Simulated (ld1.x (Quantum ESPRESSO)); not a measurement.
# Pseudopotential generation for lanthanum: TM, PBE, part 2 of 2

Do these settings give a usable potential? It is generated, then checked for transferability, scattering, ghosts and hardness.

ld1.x (Quantum ESPRESSO) 7.5; PBE, scalar-relativistic. The steps go on from the part before.

## 3. Testing the new file in other configurations

La.test.in

```
 &input
   title='La', zed=57., rel=1, dft='PBE', iswitch=2,
   config='[Xe] 4f0 5d1 6s2 6p0'
 /
 &test
   file_pseudo='La.UPF', nconf=8,
   configts(1)='4d10 4f0 5s2 5p6 5d1 6s2 6p0',
   configts(2)='4d10 4f0 5s2 5p6 5d1 6s1 6p0',
   configts(3)='4d10 4f0 5s2 5p6 5d1 6s0 6p0',
   configts(4)='4d10 4f0 5s2 5p6 5d0 6s0 6p0',
   configts(5)='4d10 4f0 5s2 5p5 5d1 6s2 6p0',
   configts(6)='4d10 4f0 5s2 5p6 5d1 6s0 6p2',
   configts(7)='4d10 4f0 5s2 5p6 5d1 6s1 6p1',
   configts(8)='4d10 4f0 5s2 5p6 5d0 6s2 6p0'
 /
```

Started as:

```sh
$ ld1.x < La.test.in > La.test.out
```

La.test.out, the pseudopotential blocks, each with the warnings that came before it:

```text
     Warning: n=1, l=0 expected 0 nodes, found 1
     Warning: n=2, l=1 expected 0 nodes, found 1
     Warning: n=3, l=2 expected 0 nodes, found 1
     ---------------------- Testing the pseudopotential ----------------------

     La
     scalar relativistic calculation

     atomic number is 57.00   valence charge is 21.00
     dft =PBE   lsd =0 sic =0 latt =0  beta=0.20 tr2=1.0E-14
     mesh =1253 r(mesh) = 100.17801 xmin = -7.00 dx = 0.01250

     n l     nl             e AE (Ry)        e PS (Ry)    De AE-PS (Ry)
     3 2     4D   1(10.00)       -7.63273       -7.63288        0.00015
     4 3     4F   1( 0.00)       -0.31936       -0.31926       -0.00010
     1 0     5S   1( 2.00)       -2.86085       -2.86084       -0.00000
     2 1     5P   1( 6.00)       -1.64638       -1.64638        0.00000
     4 2     5D   1( 1.00)       -0.22713       -0.14068       -0.08645  !
     2 0     6S   1( 2.00)       -0.27043       -0.34499        0.07456  !
     3 1     6P   1( 0.00)       -0.09935       -0.10224        0.00288

     eps = 6.3E-15  iter = 19

     Etot =  -16986.577802 Ry,   -8493.288901 Ha, -231114.164785 eV
     Etotps =  -378.048883 Ry,    -189.024442 Ha,   -5143.617091 eV

     Ekin =     207.861468 Ry,     103.930734 Ha,    2828.099340 eV
     Encl =    -692.476578 Ry,    -346.238289 Ha,   -9421.623820 eV
     Ehrt =     294.499985 Ry,     147.249993 Ha,    4006.876421 eV
     Ecxc =     -30.406383 Ry,     -15.203192 Ha,    -413.699922 eV
     Epseu=    -157.527374 Ry,     -78.763687 Ha,   -2143.269110 eV

     ---------------------- End of pseudopotential test ----------------------

     ---------------------- Testing the pseudopotential ----------------------

     La
     scalar relativistic calculation

     atomic number is 57.00   valence charge is 21.00
     dft =PBE   lsd =0 sic =0 latt =0  beta=0.20 tr2=1.0E-14
     mesh =1253 r(mesh) = 100.17801 xmin = -7.00 dx = 0.01250

     n l     nl             e AE (Ry)        e PS (Ry)    De AE-PS (Ry)
     3 2     4D   1(10.00)       -8.06279       -8.15047        0.08768  !
     4 3     4F   1( 0.00)       -0.74720       -0.81737        0.07017  !
     1 0     5S   1( 2.00)       -3.28849       -3.34367        0.05518  !
     2 1     5P   1( 6.00)       -2.07272       -2.11840        0.04568  !
     4 2     5D   1( 1.00)       -0.62537       -0.54594       -0.07943  !
     2 0     6S   1( 1.00)       -0.61322       -0.74947        0.13625  !
     3 1     6P   1( 0.00)       -0.39689       -0.41546        0.01858  !

     eps = 4.6E-15  iter = 18

     Etot =  -16986.139335 Ry,   -8493.069668 Ha, -231108.199143 eV
     Etotps =  -377.509394 Ry,    -188.754697 Ha,   -5136.276967 eV
     dEtot_ae =       0.438467 Ry
     dEtot_ps =       0.539489 Ry,   Delta E=      -0.101022 Ry

     Ekin =     208.178363 Ry,     104.089182 Ha,    2832.410927 eV
     Encl =    -681.772971 Ry,    -340.886485 Ha,   -9275.993816 eV
     Ehrt =     284.404473 Ry,     142.202236 Ha,    3869.519977 eV
     Ecxc =     -30.034787 Ry,     -15.017393 Ha,    -408.644089 eV
     Epseu=    -158.284473 Ry,     -79.142236 Ha,   -2153.569966 eV

     ---------------------- End of pseudopotential test ----------------------

     Warning: n=4, l=3 expected 0 nodes, found 1
     ---------------------- Testing the pseudopotential ----------------------

     La
     scalar relativistic calculation

     atomic number is 57.00   valence charge is 21.00
     dft =PBE   lsd =0 sic =0 latt =0  beta=0.20 tr2=1.0E-14
     mesh =1253 r(mesh) = 100.17801 xmin = -7.00 dx = 0.01250

     n l     nl             e AE (Ry)        e PS (Ry)    De AE-PS (Ry)
     3 2     4D   1(10.00)       -8.56757       -8.88621        0.31864  !
     4 3     4F   1( 0.00)       -1.24715       -1.50194        0.25479  !
     1 0     5S   1( 2.00)       -3.78679       -3.98072        0.19393  !
     2 1     5P   1( 6.00)       -2.56638       -2.72275        0.15637  !
     4 2     5D   1( 1.00)       -1.08028       -1.04757       -0.03271  !
     2 0     6S   1( 0.00)       -0.99383       -1.29198        0.29815  !
     3 1     6P   1( 0.00)       -0.73101       -0.79966        0.06865  !

     eps = 7.9E-15  iter = 16

     Etot =  -16985.339045 Ry,   -8492.669523 Ha, -231097.310637 eV
     Etotps =  -376.505723 Ry,    -188.252862 Ha,   -5122.621330 eV
     dEtot_ae =       1.238757 Ry
     dEtot_ps =       1.543160 Ry,   Delta E=      -0.304403 Ry

     Ekin =     208.530992 Ry,     104.265496 Ha,    2837.208685 eV
     Encl =    -666.851271 Ry,    -333.425635 Ha,   -9072.973751 eV
     Ehrt =     271.214262 Ry,     135.607131 Ha,    3690.058016 eV
     Ecxc =     -29.459507 Ry,     -14.729754 Ha,    -400.817014 eV
     Epseu=    -159.940199 Ry,     -79.970099 Ha,   -2176.097265 eV

     ---------------------- End of pseudopotential test ----------------------

     ---------------------- Testing the pseudopotential ----------------------

     La
     scalar relativistic calculation

     atomic number is 57.00   valence charge is 21.00
     dft =PBE   lsd =0 sic =0 latt =0  beta=0.20 tr2=1.0E-14
     mesh =1253 r(mesh) = 100.17801 xmin = -7.00 dx = 0.01250

     n l     nl             e AE (Ry)        e PS (Ry)    De AE-PS (Ry)
     3 2     4D   1(10.00)       -9.34484       -9.60158        0.25674  !
     4 3     4F   1( 0.00)       -2.00708       -2.21081        0.20373  !
     1 0     5S   1( 2.00)       -4.53228       -4.68399        0.15170  !
     2 1     5P   1( 6.00)       -3.28855       -3.40929        0.12074  !
     4 2     5D   1( 0.00)       -1.71652       -1.63422       -0.08230  !
     2 0     6S   1( 0.00)       -1.49344       -1.90096        0.40752  !
     3 1     6P   1( 0.00)       -1.16590       -1.23781        0.07191  !

     eps = 6.9E-15  iter = 14

     Etot =  -16983.946252 Ry,   -8491.973126 Ha, -231078.360722 eV
     Etotps =  -375.169209 Ry,    -187.584604 Ha,   -5104.437122 eV
     dEtot_ae =       2.631550 Ry
     dEtot_ps =       2.879675 Ry,   Delta E=      -0.248124 Ry

     Ekin =     206.622347 Ry,     103.311173 Ha,    2811.240244 eV
     Encl =    -651.751955 Ry,    -325.875977 Ha,   -8867.537089 eV
     Ehrt =     258.085054 Ry,     129.042527 Ha,    3511.426041 eV
     Ecxc =     -28.919657 Ry,     -14.459829 Ha,    -393.471983 eV
     Epseu=    -159.204997 Ry,     -79.602499 Ha,   -2166.094335 eV

     ---------------------- End of pseudopotential test ----------------------

     Warning: n=2, l=0 expected 1 nodes, found 2
     ---------------------- Testing the pseudopotential ----------------------

     La
     scalar relativistic calculation

     atomic number is 57.00   valence charge is 21.00
     dft =PBE   lsd =0 sic =0 latt =0  beta=0.20 tr2=1.0E-14
     mesh =1253 r(mesh) = 100.17801 xmin = -7.00 dx = 0.01250

     n l     nl             e AE (Ry)        e PS (Ry)    De AE-PS (Ry)
     3 2     4D   1(10.00)       -8.43905       -8.26967       -0.16938  !
     4 3     4F   1( 0.00)       -1.08828       -0.96203       -0.12625  !
     1 0     5S   1( 2.00)       -3.58779       -3.51081       -0.07698  !
     2 1     5P   1( 5.00)       -2.33905       -2.28075       -0.05830  !
     4 2     5D   1( 1.00)       -0.80178       -0.64023       -0.16155  !
     2 0     6S   1( 2.00)       -0.70962       -0.82100        0.11138  !
     3 1     6P   1( 0.00)       -0.46123       -0.45539       -0.00583  !

     eps = 6.7E-15  iter = 20

     Etot =  -16984.595436 Ry,   -8492.297718 Ha, -231087.193318 eV
     Etotps =  -376.094570 Ry,    -188.047285 Ha,   -5117.027303 eV
     dEtot_ae =       1.982366 Ry
     dEtot_ps =       1.954313 Ry,   Delta E=       0.028053 Ry

     Ekin =     207.483276 Ry,     103.741638 Ha,    2822.953782 eV
     Encl =    -678.552009 Ry,    -339.276004 Ha,   -9232.170397 eV
     Ehrt =     281.736863 Ry,     140.868431 Ha,    3833.225298 eV
     Ecxc =     -29.881884 Ry,     -14.940942 Ha,    -406.563742 eV
     Epseu=    -156.880816 Ry,     -78.440408 Ha,   -2134.472244 eV

     ---------------------- End of pseudopotential test ----------------------

     ---------------------- Testing the pseudopotential ----------------------

     La
     scalar relativistic calculation

     atomic number is 57.00   valence charge is 21.00
     dft =PBE   lsd =0 sic =0 latt =0  beta=0.20 tr2=1.0E-14
     mesh =1253 r(mesh) = 100.17801 xmin = -7.00 dx = 0.01250

     n l     nl             e AE (Ry)        e PS (Ry)    De AE-PS (Ry)
     3 2     4D   1(10.00)       -7.79206       -8.06277        0.27072  !
     4 3     4F   1( 0.00)       -0.47602       -0.61882        0.14281  !
     1 0     5S   1( 2.00)       -3.01842       -3.16909        0.15068  !
     2 1     5P   1( 6.00)       -1.80091       -1.91650        0.11559  !
     4 2     5D   1( 1.00)       -0.34906       -0.30015       -0.04890  !
     2 0     6S   1( 0.00)       -0.35240       -0.45812        0.10572  !
     3 1     6P   1( 2.00)       -0.16785       -0.19564        0.02779  !

     eps = 2.1E-15  iter = 18

     Etot =  -16986.221630 Ry,   -8493.110815 Ha, -231109.318815 eV
     Etotps =  -377.481712 Ry,    -188.740856 Ha,   -5135.900339 eV
     dEtot_ae =       0.356172 Ry
     dEtot_ps =       0.567171 Ry,   Delta E=      -0.210999 Ry

     Ekin =     208.895905 Ry,     104.447952 Ha,    2842.173577 eV
     Encl =    -684.171609 Ry,    -342.085804 Ha,   -9308.628950 eV
     Ehrt =     287.391321 Ry,     143.695660 Ha,    3910.158120 eV
     Ecxc =     -29.955792 Ry,     -14.977896 Ha,    -407.569311 eV
     Epseu=    -159.641538 Ry,     -79.820769 Ha,   -2172.033775 eV

     ---------------------- End of pseudopotential test ----------------------

     ---------------------- Testing the pseudopotential ----------------------

     La
     scalar relativistic calculation

     atomic number is 57.00   valence charge is 21.00
     dft =PBE   lsd =0 sic =0 latt =0  beta=0.20 tr2=1.0E-14
     mesh =1253 r(mesh) = 100.17801 xmin = -7.00 dx = 0.01250

     n l     nl             e AE (Ry)        e PS (Ry)    De AE-PS (Ry)
     3 2     4D   1(10.00)       -7.71499       -7.81162        0.09664  !
     4 3     4F   1( 0.00)       -0.40037       -0.47479        0.07442  !
     1 0     5S   1( 2.00)       -2.94238       -2.99722        0.05484  !
     2 1     5P   1( 6.00)       -1.72656       -1.76968        0.04311  !
     4 2     5D   1( 1.00)       -0.29108       -0.21725       -0.07383  !
     2 0     6S   1( 1.00)       -0.31471       -0.42859        0.11388  !
     3 1     6P   1( 1.00)       -0.13640       -0.14988        0.01348  !

     eps = 9.6E-15  iter = 22

     Etot =  -16986.403075 Ry,   -8493.201538 Ha, -231111.787503 eV
     Etotps =  -377.789409 Ry,    -188.894705 Ha,   -5140.086768 eV
     dEtot_ae =       0.174727 Ry
     dEtot_ps =       0.259474 Ry,   Delta E=      -0.084747 Ry

     Ekin =     208.310179 Ry,     104.155089 Ha,    2834.204366 eV
     Encl =    -688.970904 Ry,    -344.485452 Ha,   -9373.926695 eV
     Ehrt =     291.413457 Ry,     145.706728 Ha,    3964.882066 eV
     Ecxc =     -30.215099 Ry,     -15.107549 Ha,    -411.097363 eV
     Epseu=    -158.327042 Ry,     -79.163521 Ha,   -2154.149141 eV

     ---------------------- End of pseudopotential test ----------------------

     ---------------------- Testing the pseudopotential ----------------------

     La
     scalar relativistic calculation

     atomic number is 57.00   valence charge is 21.00
     dft =PBE   lsd =0 sic =0 latt =0  beta=0.20 tr2=1.0E-14
     mesh =1253 r(mesh) = 100.17801 xmin = -7.00 dx = 0.01250

     n l     nl             e AE (Ry)        e PS (Ry)    De AE-PS (Ry)
     3 2     4D   1(10.00)       -8.23665       -8.09188       -0.14477  !
     4 3     4F   1( 0.00)       -0.91305       -0.79498       -0.11807  !
     1 0     5S   1( 2.00)       -3.44906       -3.35581       -0.09325  !
     2 1     5P   1( 6.00)       -2.21982       -2.14367       -0.07615  !
     4 2     5D   1( 0.00)       -0.72995       -0.57319       -0.15676  !
     2 0     6S   1( 2.00)       -0.68019       -0.75380        0.07361  !
     3 1     6P   1( 0.00)       -0.44613       -0.43127       -0.01486  !

     eps = 2.2E-15  iter = 22

     Etot =  -16986.108531 Ry,   -8493.054265 Ha, -231107.780025 eV
     Etotps =  -377.700806 Ry,    -188.850403 Ha,   -5138.881254 eV
     dEtot_ae =       0.469271 Ry
     dEtot_ps =       0.348078 Ry,   Delta E=       0.121194 Ry

     Ekin =     206.604520 Ry,     103.302260 Ha,    2810.997699 eV
     Encl =    -682.562965 Ry,    -341.281482 Ha,   -9286.742233 eV
     Ehrt =     284.814035 Ry,     142.407017 Ha,    3875.092354 eV
     Ecxc =     -30.091529 Ry,     -15.045765 Ha,    -409.416110 eV
     Epseu=    -156.464867 Ry,     -78.232433 Ha,   -2128.812964 eV

     ---------------------- End of pseudopotential test ----------------------
```

Excitation and ionisation energies from 4d10 4f0 5s2 5p6 5d1 6s2 6p0, with the error of the potential. A star marks tests that logged a warning.

| valence configuration | charge | ΔE all-electron (eV) | error AE − PS (meV) |
| --- | --- | --- | --- |
| 4d10 4f0 5s2 5p6 5d1 6s1 6p0 | +1 | 5.966 | -1374 |
| 4d10 4f0 5s2 5p6 5d1 6s0 6p0 * | +2 | 16.854 | -4142 |
| 4d10 4f0 5s2 5p6 5d0 6s0 6p0 | +3 | 35.804 | -3376 |
| 4d10 4f0 5s2 5p5 5d1 6s2 6p0 * | +1 | 26.971 | +382 |
| 4d10 4f0 5s2 5p6 5d1 6s0 6p2 | 0 | 4.846 | -2871 |
| 4d10 4f0 5s2 5p6 5d1 6s1 6p1 | 0 | 2.377 | -1153 |
| 4d10 4f0 5s2 5p6 5d0 6s2 6p0 | +1 | 6.385 | +1649 |

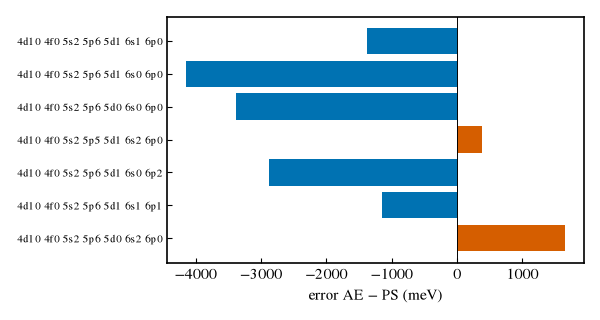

Error of the potential in each test configuration.

## 4. Scattering by logarithmic derivatives

Taken from the files of the generation run. The phase is arctan(r·u′/u) with u = r·R, unwrapped, with energies in Ry. A pole is an energy at which the radial function vanishes at the test radius. The pseudo phase is shifted by a multiple of π to meet the all-electron one at the reference energy. Levels narrower than the energy grid can be missing from the poles. The last column is the largest difference on the grid between −1 and +1 Ry.

| channel | radius (bohr) | reference (Ry) | poles AE | poles PS | window around the reference with phases within 0.05 rad (Ry) | largest difference near zero (rad) |
| --- | --- | --- | --- | --- | --- | --- |
| s | 2.90 | -2.86 | -2.72, 3.50 | -2.72, 0.61, 4.82 | below -0.9 | 1.736 |
| p | 2.90 | -1.65 | -1.32, 4.81 | -1.32, 3.43 | below 0.5 | 0.113 |
| d | 2.90 | -7.63 | -7.62, 0.81 | -7.62, 1.28 | below -1.0 | 0.612 |
| f | 2.90 | -0.32 | -0.24, 3.57 | -0.24, 3.92 | below 1.0 | 0.021 |

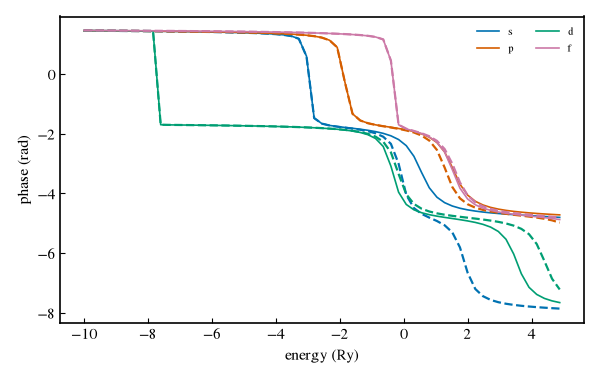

All-electron (solid) and pseudo (dashed) phases against energy.

## 5. Plane-wave convergence, by spherical Bessel functions

A separate test, outside the generator: the pseudo-atom's Hamiltonian at the reference potential is diagonalised in spherical Bessel functions j_l(qr) that vanish at 20 bohr, with q² up to the cutoff.

All-electron valence levels (Ry): 5s -2.8609, 6s -0.2704, 5p -1.6464, 6p -0.0993, 4d -7.6327, 5d -0.2271, 4f -0.3194. The lowest levels of each channel (Ry) by cutoff; the last column sums, over occupied levels, occupation times the distance from the level at 400 Ry. A positive value at high cutoff is not a bound level.

| cutoff (Ry) | s #1 | s #2 | p #1 | p #2 | d #1 | d #2 | f #1 | Σ f·Δε (mRy) |
| --- | --- | --- | --- | --- | --- | --- | --- | --- |
| 8 | -2.8403 | -0.3154 | -1.6368 | -0.0996 | -0.5950 | 0.0255 | 0.0887 | 70703.2 |
| 18 | -2.8596 | -0.3321 | -1.6459 | -0.1022 | -1.5911 | 0.0035 | 0.0887 | 60592.7 |
| 35 | -2.8608 | -0.3449 | -1.6464 | -0.1022 | -3.6680 | -0.0487 | 0.0887 | 39741.2 |
| 55 | -2.8609 | -0.3450 | -1.6464 | -0.1022 | -6.1209 | -0.1109 | 0.0886 | 15149.7 |
| 90 | -2.8609 | -0.3450 | -1.6464 | -0.1022 | -7.4522 | -0.1376 | 0.0885 | 1810.0 |
| 140 | -2.8609 | -0.3450 | -1.6464 | -0.1022 | -7.6293 | -0.1406 | -0.1058 | 35.6 |
| 160 | -2.8609 | -0.3450 | -1.6464 | -0.1022 | -7.6322 | -0.1407 | -0.2444 | 6.8 |
| 230 | -2.8609 | -0.3450 | -1.6464 | -0.1022 | -7.6326 | -0.1407 | -0.3181 | 2.3 |
| 300 | -2.8609 | -0.3450 | -1.6464 | -0.1022 | -7.6329 | -0.1407 | -0.3191 | 0.2 |
| 400 | -2.8609 | -0.3450 | -1.6464 | -0.1022 | -7.6329 | -0.1407 | -0.3192 | 0.0 |

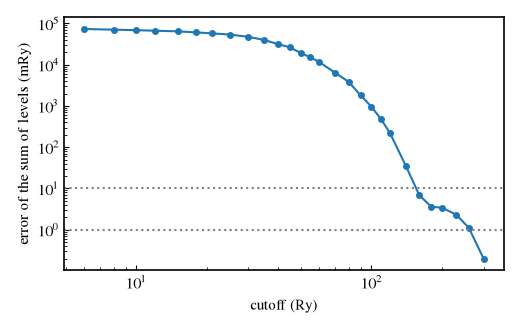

Occupation-weighted error of the valence levels against the cutoff; the dotted lines mark 10 and 1 mRy.

The sum stays within 10 mRy from 160 Ry and within 1 mRy from 300 Ry. The sum leaves out empty levels, which can need more. Ghost test: no level below the all-electron spectrum of its channel (s, p, d, f tested).

## 6. What came out

What follows sums up all 2 parts.

```
                                                quantity                                                                        value
               cutoffs for 10 and 1 mRy, occupied levels                                                            160 Ry and 300 Ry
                                            bound ghosts                                                                   none found
                       largest miss of a reference level                                                                1176 meV (5d)
                            largest test error (AE − PS)  -4142 meV, for 4d10 4f0 5s2 5p6 5d1 6s0 6p0 (one of 3 tests with a warning)
largest phase difference near zero energy, channels read                                                                    1.736 rad
```

In words: Already in the reference configuration the 5d level is off by 1176 meV; it has no partial wave or projector of its own. By total energies transferability is poor: the largest error is 4142 meV on 16.9 eV, for 4d10 4f0 5s2 5p6 5d1 6s0 6p0. By its cutoff, 160 Ry for the looser tolerance, it is very hard. The slowest occupied level is 4d: taken alone it needs 160 Ry to come within 1 mRy, against 110 Ry for 5d. That counts occupied waves only; other projectors can need more. No bound ghost shows below the valence levels. Near zero energy the largest phase difference among the channels read is 1.74 rad, in the s channel. The pseudo curves have a pole with no partner nearby in the atom's: s at 0.61 Ry. At positive energy that is a spurious or a displaced resonance. These are tests on the free atom; a crystal test is still owed.

The run behind this took 2.1 s on one thread (processor not recorded).
